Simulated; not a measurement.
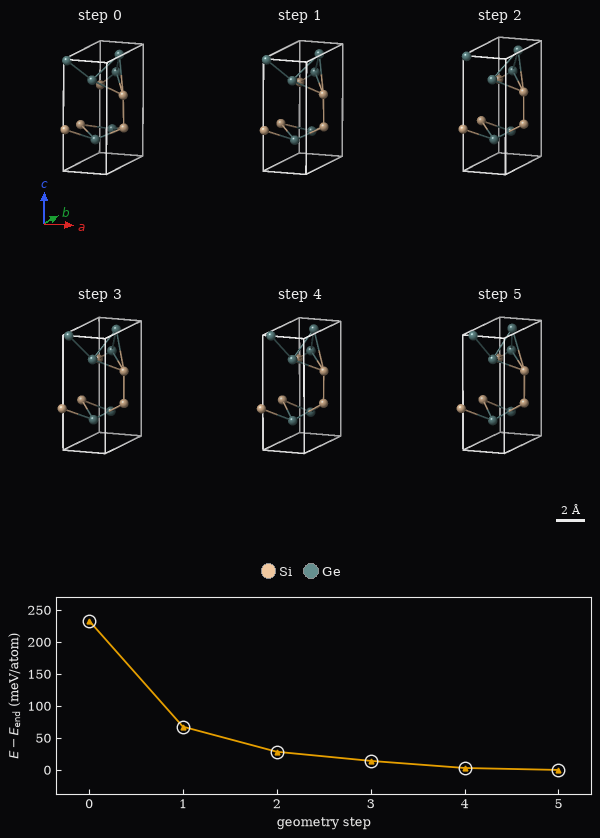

Frames of a relaxation of a crystal of Si$_{2}$Ge$_{3}$ (a generated structure, set up in P1) (coarse preliminary run), marked on the history of the run. The picture is a ball-and-stick view of the cell of the calculation, seen slightly off an axis.

All numbers below come from DFT PBE, scalar-relativistic, plane waves, PAW.

Input
```yaml
crystal:
  lattice:
    - [3.3498461184, 0.0127034826, 0.0086248482]
    - [0.0254069651, 6.9362010828, 0.0549801708]
    - [0.0207352299, 0.0660896547, 8.1982877139]
  atoms:
    - { symbol: Si, position: [-0.0179903278, 0.4741271656, 0.6290832992] }
    - { symbol: Si, position: [0.0221804661, 0.9869375189, 0.608198266] }
    - { symbol: Si, position: [1.0311986351, 0.0091260806, 0.3701250917] }
    - { symbol: Si, position: [0.9952364629, 0.4810980942, 0.3361249909] }
    - { symbol: Ge, position: [0.496358413, 0.2891851548, 0.2489501248] }
    - { symbol: Ge, position: [0.4812644594, 0.7750663571, 0.2625118177] }
    - { symbol: Ge, position: [0.4576736389, 0.2396771282, 0.7872595688] }
    - { symbol: Ge, position: [0.5924517468, 0.7455006487, 0.7817838938] }
    - { symbol: Ge, position: [1.0644325251, 0.0114249793, -0.0122030361] }
    - { symbol: Ge, position: [0.8771939805, 0.4878568725, -0.0118340167] }
basis:
  ecutwfc: 420
kpoints:
  mp_grid: { grid: [6, 4, 4] }
hamiltonian:
  xc: pbe
scf:
  occupations: { method: gaussian, width: 0.2 }
  lower_state_search: "off"
output:
  forces: true
  stress: true
  eigenvalues: true
relax:
  adjacent_minimum: "off"
  f_tol: 0.025
  max_steps: 60
  cell: { stress_tol: 0.25 }
```

Launched with:
```bash
dft run input.yaml --threads 1 --pin off --max-ram 2560MiB --backend cpu --events-out ev --progress --plain --runs-dir out
```

Q: Describe the path.

A: The run was cut off at its time limit before the relaxation converged, so the last structure is only a point on the way. The atom that moves furthest relative to the cell is Ge9 (0.61 Å roughly along +a). Largest moves by element: Ge 0.61 Å, Si 0.35 Å. The drawn cell changes as follows: a 3.350 → 3.208 Å (−4.2 %), b 6.936 → 7.117 Å (+2.6 %), c 8.199 → 8.469 Å (+3.3 %), α 89.1° → 90.6°, β 89.7° → 90.0°, γ 89.6° → 90.1°; the volume changes by +1.5 %. Near-neighbour distances that change, for instance: Ge8–Ge9 2.988 → 3.574 Å, Si1–Ge8 3.074 → 2.528 Å, Si4–Ge5 2.270 → 2.710 Å, Si2–Si3 1.956 → 2.391 Å. Bond angles that change, for instance: Si2–Ge7–Ge10 176.3° → 151.5°, Ge5–Si4–Ge5 95.5° → 74.6°, Si4–Ge5–Si4 95.5° → 74.6°. The space group stays P1 (No. 1). Over 5 geometry steps the energy falls by 233 meV per atom. Largest force component: 7.6 eV/Å at the start, 0.16 eV/Å at the end. Pressure: 5.54 GPa at the start and −0.46 GPa at the end. The run took 5.8 min on 1 thread of Arm Neoverse V2, on a shared host, peak memory 0.66 GiB. From step 0 to 1: Si2 moves most (0.20 Å), volume −0.3 %, energy −166 meV per atom. From step 1 to 2: Si4 moves most (0.14 Å), volume +0.2 %, energy −39.2 meV per atom. From step 2 to 3: Ge9 moves most (0.20 Å), volume +0.6 %, energy −14.3 meV per atom. From step 3 to 4: Ge9 moves most (0.19 Å), volume −0.5 %, energy −11.1 meV per atom. From step 4 to 5: Ge10 moves most (0.17 Å), volume +1.5 %, energy −3.1 meV per atom.

```tsv
step	E − E(0), meV/atom	largest force component, eV/Å	pressure, GPa	volume, Å³/atom
0	0.00	7.5734	5.54	19.047
1	-165.75	1.2884	1.77	18.995
2	-204.97	0.3923	0.77	19.035
3	-219.23	0.1859	0.00	19.151
4	-230.33	0.1695	0.23	19.058
5	-233.39	0.1627	-0.46	19.334
```
